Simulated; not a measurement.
## Cu(111) slab, 3 layers: vibrational entropy S against temperature, fitted and tested on a withheld row

System: Cu(111) slab, 3 layers, 3 Cu in the cell. Cell as run: a = 2.470, b = 2.470, c = 32.137 Å, angles 90.0, 90.0, 120.0°, 3 atoms. From the study “Cu(111) slab, 3 layers: from the cell to its phonons”.

Method: DFT PBEsol, scalar-relativistic, plane waves, PAW. Settings shared by all rows: cutoff 420 eV, 18×18×1 k-mesh, 6×6×1 q-mesh, Methfessel-Paxton occupations, smearing width 0.15 eV. Values taken over the cell's volume include its vacuum. The program's warnings: eigensolver not converged and symmetry narrowed by fft grid. In a sheet or slab the interpolated bending branch near Γ is rough, since the rotational sum rule isn't imposed. A phonon run warned that its eigensolver left some bands unconverged in a pass. The starting cell was built on a prototype and not taken from a measurement. These are harmonic frequencies at zero temperature: anharmonic shifts, linewidths and thermal expansion are left out.

Harmonic thermodynamic functions per atom, from the density of states. Interpolated from a 6×6×1 q mesh.

The table, with one value held back:

```
temperature (K)  vibrational entropy S (J/mol-atom/K)
              0                                  0.00
            100                                 10.34
            200                                 23.60
            300                                     ?
            400                                 39.67
            500                                 45.09
            600                                 49.55
            700                                 53.34
            800                                 56.64
            900                                 59.56
           1000                                 62.17
```

Choose a law, fit it, and give the withheld vibrational entropy S (temperature = 300 K).

**Law.** At high temperature the harmonic entropy is S = 3R [ln(T/θ₀) + 1] + b/T², with kθ₀ the geometric mean of ħω, so S − 3R ln T is a straight line in 1/T² (3R = 24.943 J/(mol K), T in K). Only rows from 300 K up are used. In symbols, S − 3R ln T = c0 + c1 (10⁴/T²), with vibrational entropy S in J/mol-atom/K.

**Fit.** Least squares on 7 rows: the means are 0.026951 for 10⁴/T² and -110.018 for S − 3R ln T; the sums about the means are Sxx = 0.00210642 and Sxy = 0.0143602. So c1 = Sxy/Sxx = 6.8173 and c0 = -110.018 − c1 × 0.026951 = -110.201.

```
temperature (K)    10⁴/T²  S − 3R ln T  computed     fit  computed − fit
            400    0.0625    -109.7775     39.67  39.673          -0.003
            500      0.04    -109.9235     45.09  45.085           0.005
            600  0.027778    -110.0112     49.55  49.550           0.000
            700  0.020408    -110.0662     53.34  53.344          -0.004
            800  0.015625    -110.0969     56.64  56.642          -0.002
            900  0.012346    -110.1149     59.56  59.558           0.002
           1000      0.01    -110.1329     62.17  62.170           0.000
```

The intercept is 3R (1 − ln θ₀), so θ₀ = exp(1 − c0/3R) = 225 K, or 157 cm⁻¹.

**Prediction.** At temperature = 300 K, 10⁴/T² = 0.11111, the fit gives S − 3R ln T = -109.4435, so the law predicts 32.828 J/mol-atom/K. The computed value is 32.82 J/mol-atom/K, 0.008 below the prediction (under 0.1 % of it). The row lies beyond the fitted rows, so this is an extrapolation.

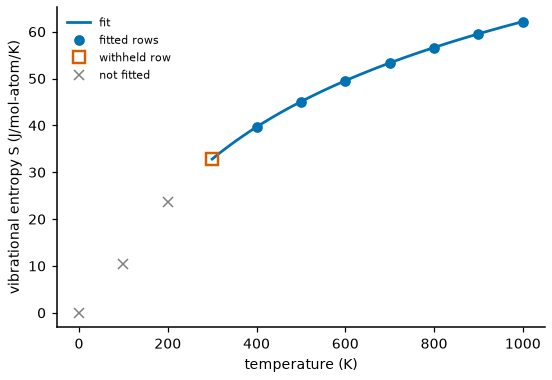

The rows, the fitted law and the withheld row.

Run time: 10 min on 8 threads of Arm Neoverse V2, shared host (DFPT phonons, PBEsol, Cu, 3 atoms, k-mesh 18×18×1, cutoff 420 eV, q-mesh 6×6×1).

[Logs are printed without paths, hosts, clocks, repeated set-up lines and the standing remarks that a program may print on its own settings, such as how far it seeks lower states.]

[Hosts, paths, dates, database ids (printed as entryN), source tags and the programs' standing remarks are cut or masked in the printed files.]
